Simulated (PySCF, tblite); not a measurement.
**C₃H₉GeSi radical: geometry, infrared bands and EPR parameters**

Aim: predict the infrared bands and EPR parameters of C₃H₉GeSi radical (`C=C[SiH][CH2][GeH3]`).

Programs: tblite 0.8.0 and PySCF 2.14.0, with density-fitted response routines of our own. Each step states its level of theory. These are calculated values for one molecule in the gas phase, unless marked as measured. Atoms count from 0, in the outputs and in this text.

### Step 1. The starting structure

14 atoms, charge 0, multiplicity 2; geometry from: force field or distance geometry start.

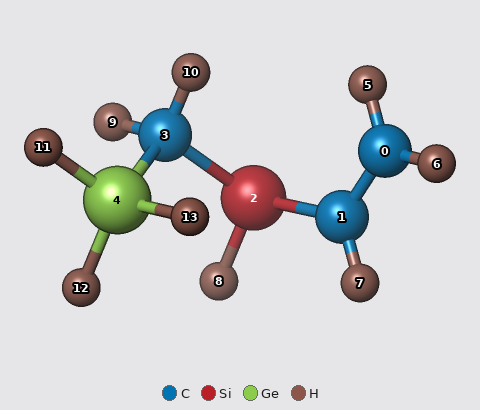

As it starts; carbon blue, silicon red, germanium green, hydrogen brown, atoms numbered; sticks join atoms by distance.

### Step 2. Relaxing the molecule with GFN2-xTB

What the job is given:

```
{"job": {"kind": "relax", "xc": "GFN2-xTB", "basis": "xTB"}, "charge": 0, "multiplicity": 2}
C      2.156900     0.044000    -1.100700
C      1.618600     0.745500    -0.099600
Si     0.758800    -0.110400     1.303900
C     -0.714400    -1.062600     0.641500
Ge    -1.989300     0.144800    -0.166800
H      2.072500    -1.036800    -1.135000
H      2.655900     0.567700    -1.911200
H      1.709900     1.827700    -0.073500
H      0.289300     0.891000     2.272900
H     -1.209400    -1.603700     1.494200
H     -0.370400    -1.810000    -0.103800
H     -3.210000    -0.662400    -0.690900
H     -2.465000     1.187200     0.884500
H     -1.304300     0.877500    -1.362400
```

Started as:

```sh
OMP_NUM_THREADS=1 python probes_run.py task.json out
```

One launch serves the whole session: the jobs run in the order shown.

The log of the run:

```text
step      E/eV     max force
  0    -395.55071    1.431
  1    -395.61948    0.634
  2    -395.65540    0.584
  3    -395.67832    0.597
  4    -395.69802    0.513
  5    -395.70558    0.269
  6    -395.71072    0.310
  7    -395.71425    0.264
  8    -395.71769    0.222
  9    -395.72004    0.161
 10    -395.72172    0.125
 11    -395.72290    0.131
 12    -395.72423    0.110
 13    -395.72585    0.141
 14    -395.72737    0.129
 15    -395.72843    0.082
 16    -395.72917    0.079
 17    -395.73017    0.112
 18    -395.73201    0.161
 19    -395.73474    0.188
 20    -395.73767    0.149
 21    -395.74025    0.137
 22    -395.74267    0.119
 23    -395.74616    0.195
 24    -395.75341    0.273
 25    -395.76267    0.351
 26    -395.76828    0.254
 27    -395.77429    0.186
 28    -395.77890    0.138
 29    -395.78462    0.189
 30    -395.79044    0.197
 31    -395.79540    0.184
 32    -395.79740    0.163
 33    -395.79952    0.129
 34    -395.80130    0.129
 35    -395.80417    0.110
 36    -395.80642    0.113
 37    -395.80806    0.121
 38    -395.80899    0.106
 39    -395.80999    0.082
 40    -395.81113    0.075
 41    -395.81226    0.075
 42    -395.81313    0.069
 43    -395.81388    0.065
 44    -395.81436    0.065
 45    -395.81526    0.057
 46    -395.81594    0.056
 47    -395.81641    0.040
 48    -395.81662    0.032
 49    -395.81682    0.041
 50    -395.81711    0.053
 51    -395.81747    0.066
 52    -395.81782    0.058
 53    -395.81811    0.040
 54    -395.81835    0.036
 55    -395.81864    0.043
 56    -395.81896    0.054
 57    -395.81928    0.044
 58    -395.81957    0.042
 59    -395.81987    0.037
 60    -395.82018    0.041
 61    -395.82042    0.044
 62    -395.82064    0.041
 63    -395.82091    0.031
 64    -395.82118    0.039
 65    -395.82140    0.033
 66    -395.82155    0.032
 67    -395.82168    0.030
 68    -395.82184    0.030
 69    -395.82205    0.039
 70    -395.82226    0.041
 71    -395.82246    0.036
 72    -395.82265    0.032
 73    -395.82284    0.037
 74    -395.82298    0.033
 75    -395.82308    0.021
 76    -395.82315    0.022
 77    -395.82325    0.032
 78    -395.82341    0.043
 79    -395.82361    0.047
 80    -395.82378    0.034
 81    -395.82392    0.036
 82    -395.82408    0.038
 83    -395.82437    0.055
 84    -395.82486    0.077
 85    -395.82543    0.070
 86    -395.82583    0.048
 87    -395.82604    0.044
 88    -395.82618    0.037
 89    -395.82640    0.050
 90    -395.82667    0.056
 91    -395.82687    0.032
 92    -395.82696    0.028
 93    -395.82702    0.021
 94    -395.82710    0.022
 95    -395.82720    0.033
 96    -395.82729    0.030
 97    -395.82738    0.028
 98    -395.82747    0.025
 99    -395.82760    0.028
100    -395.82776    0.031
101    -395.82787    0.020
102    -395.82791    0.012
103    -395.82792    0.012
104    -395.82793    0.011
105    -395.82796    0.017
106    -395.82801    0.030
107    -395.82810    0.042
108    -395.82823    0.042
109    -395.82832    0.023
110    -395.82836    0.014
111    -395.82838    0.012
112    -395.82840    0.017
113    -395.82844    0.022
114    -395.82848    0.017
115    -395.82850    0.010
```

Step by step: (not every step is listed)

```csv
step,energy from step 0 (eV),largest force (eV/Å)
0,0.0000,1.4311
1,-0.0688,0.6339
2,-0.1047,0.5843
3,-0.1276,0.5973
4,-0.1473,0.5126
5,-0.1549,0.2692
6,-0.1600,0.3097
7,-0.1635,0.2643
8,-0.1670,0.2215
18,-0.1813,0.1615
28,-0.2282,0.1376
38,-0.2583,0.1056
48,-0.2659,0.0322
58,-0.2689,0.0417
68,-0.2711,0.0300
78,-0.2727,0.0435
88,-0.2755,0.0369
98,-0.2768,0.0252
108,-0.2775,0.0417
110,-0.2776,0.0143
111,-0.2777,0.0123
112,-0.2777,0.0174
113,-0.2777,0.0217
114,-0.2778,0.0169
115,-0.2778,0.0100
```

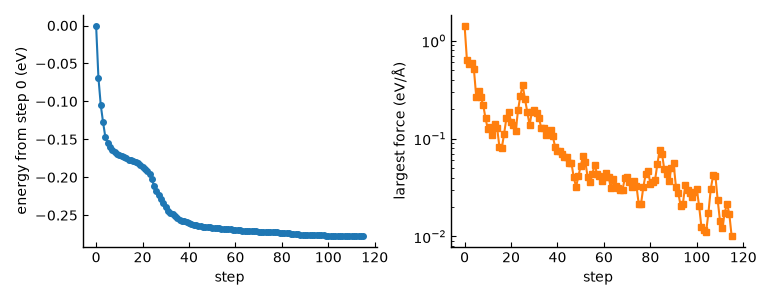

Energy and force, step by step.

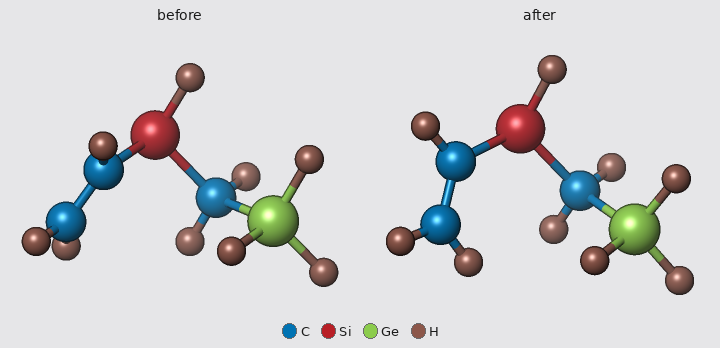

Before and after, at one scale.

Close pairs (by a distance rule), those that changed most:

```
   bond  before (Å)  after (Å)  change (Å)
Ge4–H13       1.561      1.493      -0.068
Ge4–H12       1.555      1.497      -0.058
Ge4–H11       1.554      1.502      -0.053
  C3–H9       1.125      1.090      -0.034
 C3–Ge4       1.933      1.966      +0.033
 Si2–C3       1.875      1.899      +0.024
 C3–H10       1.110      1.090      -0.020
  C0–H6       1.086      1.078      -0.008
```

The end geometry stands in the next job.

### Step 3. Vibrational analysis with GFN2-xTB

What the job is given:

```
{"job": {"kind": "ir", "xc": "GFN2-xTB", "basis": "xTB"}, "charge": 0, "multiplicity": 2}
C      1.909657     0.238729    -1.209989
C      1.873330     0.682590     0.051869
Si     0.736755     0.053489     1.365355
C     -0.703626    -1.034889     0.777579
Ge    -1.990444    -0.007229    -0.297000
H      1.200565    -0.487706    -1.576390
H      2.632756     0.592630    -1.927176
H      2.620830     1.404059     0.360612
H      0.341856     1.046636     2.365173
H     -1.223157    -1.464332     1.634505
H     -0.330079    -1.868356     0.182989
H     -3.097399    -0.879149    -0.816317
H     -2.626803     1.076538     0.515710
H     -1.344917     0.646517    -1.473976
```

The log of the run:

```text
mode    cm-1     km/mol
  1      60.6      0.37
  2      78.1      0.18
  3     106.8      0.50
  4     139.8      0.95
  5     171.4      1.45
  6     328.9      9.82
  7     360.9     24.22
  8     446.3     24.00
  9     466.0     37.95
 10     500.1     11.33
 11     591.7     76.16
 12     599.0     54.57
 13     688.3     92.57
 14     718.4    122.28
 15     783.5    435.45
 16     816.1     97.61
 17     847.8     34.51
 18     861.5     70.22
 19     865.7    113.92
 20     970.1     13.50
 21    1004.9      2.31
 22    1007.3      9.73
 23    1100.5     67.34
 24    1265.2      1.00
 25    1401.8     20.85
 26    1432.4      1.06
 27    1563.8     87.53
 28    1952.2    240.34
 29    2040.3    459.00
 30    2075.0    383.77
 31    2244.7    345.74
 32    2962.0     28.41
 33    2971.7     15.33
 34    3023.5     37.15
 35    3072.4     27.37
 36    3095.0     57.59
```

Which atoms move in the most intense modes:

```
cm⁻¹  km/mol                                 atoms
 718   122.3  C3 35 %, H10 16 %, Si2 11 %, H9 10 %
 784   435.4          H13 28 %, H11 23 %, H12 23 %
 816    97.6            Si2 31 %, C3 19 %, C1 10 %
 866   113.9          H12 42 %, H13 39 %, H11 14 %
1952   240.3          H11 65 %, H12 21 %, H13 14 %
2040   459.0          H12 55 %, H11 33 %, H13 10 %
2075   383.8                    H13 75 %, H12 22 %
2245   345.7                               H8 97 %
```

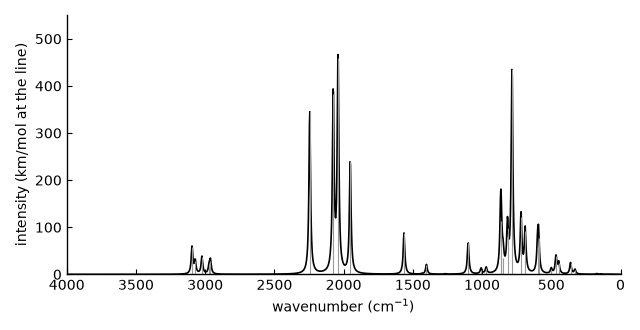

The infrared spectrum from these modes, unscaled. Lines are broadened to a width of 14 cm⁻¹ (Lorentzian).

### Step 4. g tensor and hyperfine couplings: B3LYP/def2-TZVP-core+pcH-1

The job, as its differences from that of step 3:

```diff
@@ -1,2 +1,2 @@
-{"job": {"kind": "ir", "xc": "GFN2-xTB", "basis": "xTB"}, "charge": 0, "multiplicity": 2}
+{"job": {"kind": "epr", "basis": "pcH-1"}, "charge": 0, "multiplicity": 2}
 C      1.909657     0.238729    -1.209989
```

Method: UKS B3LYP, def2-TZVP-core on Ge, pcH-1 on C H Si, non-relativistic, mean-field spin-orbit, GIAO.

The log of the run:

```text
UKS, coarse grid
  cycle   1  E = -2486.12494085  |g| = 1.35e+00
  cycle   2  E = -2486.03018577  |g| = 9.58e-01
  cycle   3  E = -2486.20075446  |g| = 3.78e-01
  cycle   4  E = -2486.24517632  |g| = 6.69e-02
  cycle   5  E = -2486.24732102  |g| = 2.50e-02
  cycle   6  E = -2486.24761890  |g| = 9.36e-03
  cycle   7  E = -2486.24767109  |g| = 2.11e-03
  cycle   8  E = -2486.24767389  |g| = 8.93e-04
UKS, final grid
  cycle   1  E = -2486.24763077  |g| = 7.24e-04
  cycle   2  E = -2486.24763070  |g| = 9.98e-04
  cycle   3  E = -2486.24763102  |g| = 1.49e-04
  cycle   4  E = -2486.24763103  |g| = 8.57e-05
  cycle   5  E = -2486.24763104  |g| = 4.34e-05
  cycle   6  E = -2486.24763105  |g| = 1.38e-05
E = -2486.24763105 Eh   <S^2> = 0.7594 (exact 0.7500)
g shifts (ppm)      1          2          3
  rmc          -137       -137       -137
  gc              6         55         76
  oz_so        -219        820       3062
  total        -350        738       3002
hyperfine (MHz)  atom isotope    a_iso     a_fc   dipolar eigenvalues
    0   13C      22.50      22.55    -19.44    -18.48     37.92
    1   13C       1.64       1.64    -16.09      5.11     10.97
    2  29Si    -354.80    -355.81   -157.18     78.34     78.83
    3   13C      10.93      10.91     -3.14     -2.98      6.12
    4  73Ge     -22.22     -22.39     -3.45      1.47      1.98
    5    1H     -14.29     -14.30     -6.63     -1.39      8.02
    6    1H     -13.67     -13.67     -9.63     -0.63     10.26
    7    1H       4.19       4.20     -3.20     -1.92      5.12
    8    1H      17.60      17.58     -9.64      1.41      8.23
    9    1H       6.25       6.24     -3.58     -2.17      5.75
   10    1H       8.13       8.12     -3.14     -2.37      5.50
   11    1H      25.94      25.93     -0.88     -0.31      1.19
   12    1H      -1.26      -1.27     -1.41     -0.69      2.10
   13    1H      -1.24      -1.24     -1.52     -0.38      1.90
```

Run time: 2.6 min. Hardware: 1 thread of Arm Neoverse V1, shared host; peak memory 1.1 GiB.

Principal g values 2.00197, 2.00306, 2.00532; g(iso) = 2.00345, against 2.00232 for a free electron.

Hyperfine couplings; where a row names several nuclei, a(iso) is their mean (it holds for fast rotation or exchange) and the dipolar term the largest among them:

```
       nuclei  isotope  a(iso) (MHz)  a(iso) (G, at g = 2.0023)  largest dipolar term (MHz)
          Si2     29Si        -354.8                     -126.6                      -157.2
           C0      13C          22.5                        8.0                        37.9
          Ge4     73Ge         -22.2                       -7.9                        -3.5
           H8       1H          17.6                        6.3                        -9.6
           H5       1H         -14.3                       -5.1                         8.0
           H6       1H         -13.7                       -4.9                        10.3
           C3      13C          10.9                        3.9                         6.1
H11, H12, H13       1H           7.8                        2.8                         2.1
      H9, H10       1H           7.2                        2.6                         5.7
           H7       1H           4.2                        1.5                         5.1
           C1      13C           1.6                        0.6                       -16.1
```

Mulliken spin populations:

C0 0.25; C1 -0.13; Si2 0.88; C3 -0.02; Ge4 0.03; H5 -0.01; H6 -0.01; H7 0.00; H8 -0.01; H9 0.00; H10 0.00; H11 0.02; H12 0.00; H13 0.00

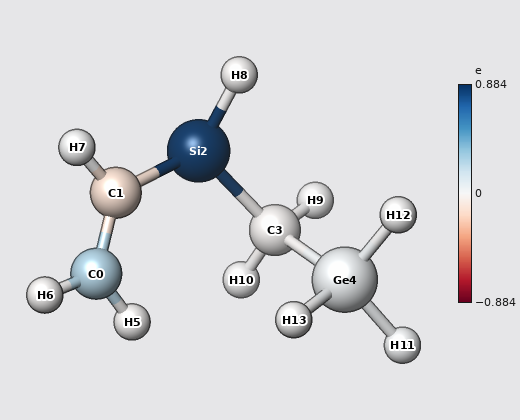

Mulliken spin populations, as colours on the atoms.

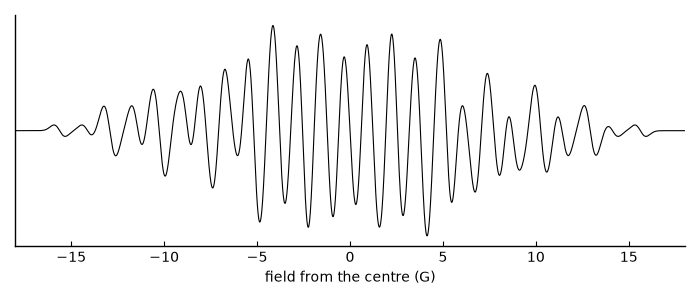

First-order isotropic spectrum (first derivative, main isotopes with spin only, couplings over 0.8 MHz, Gaussian width 0.3 G; couplings of the frozen geometry, rotation of groups not averaged beyond the rows shown).

The fields below are evaluated on a grid from the run's orbitals.

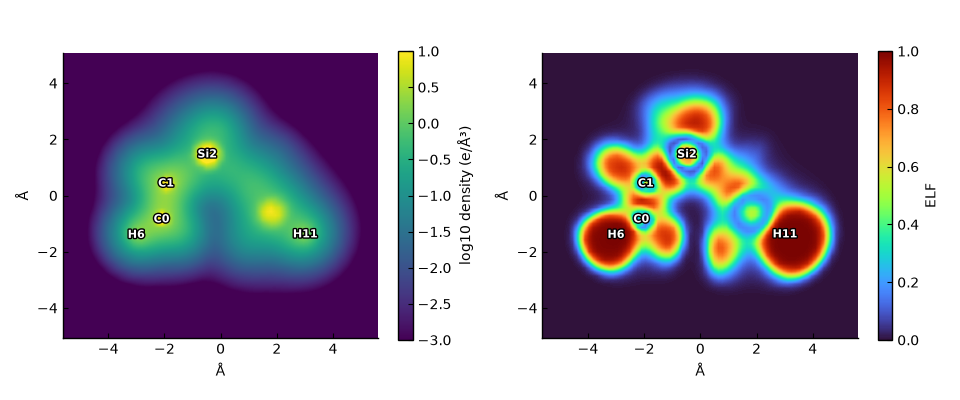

Density (left) and ELF (right) in a plane through or near 5 of the atoms.

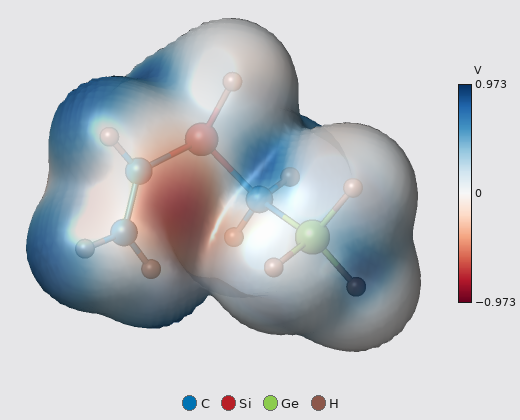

Electrostatic potential on the surface of density 0.002 e/bohr³; red is low, blue high. It runs from -0.57 V near C1 to 0.97 V near H10.

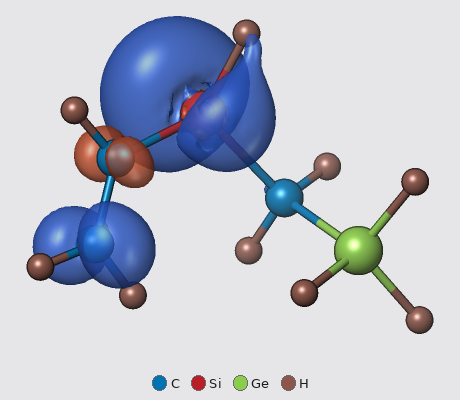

Spin density at ±0.03 e/Å³ (alpha excess blue, beta excess red).

### Step 5. Summary of results

| quantity | value |
| --- | --- |
| strongest single infrared mode (GFN2-xTB) | 2040 cm⁻¹, 459 km/mol |
| zero-point energy (GFN2-xTB) | 60.9 kcal/mol |
| g(iso) (B3LYP) | 2.00345 |
| ⟨S²⟩ | 0.759 (exact 0.75) |
| largest a(iso) (averaged by class) | 29Si on Si2, -354.8 MHz |
| potential on the surface of density 0.002 e/bohr³, 1st and 99th percentile | -0.57 V and 0.97 V |

The optimisation took 115 steps and gained 0.278 eV; among the close pairs (by a distance rule), Ge4–H13 changed most, from 1.561 to 1.493 Å. All 36 modes are real, so the xTB geometry is a minimum. The strongest single mode, at 2040 cm⁻¹, moves mainly H12 and H11. Unscaled tight-binding wavenumbers are off by several per cent, some by more. Its intensities can rank the bands wrongly. Si2 carries the largest spin population, 0.88 e. The isotropic g lies 1.1 ppt above the free-electron value. The hyperfine terms hold no scalar relativity, which the heavier nuclei need. These values are for one conformer; the search (at its own cheap level) found 2 more, at 0.39, 0.64 kcal/mol, and measured spectra average over such forms.
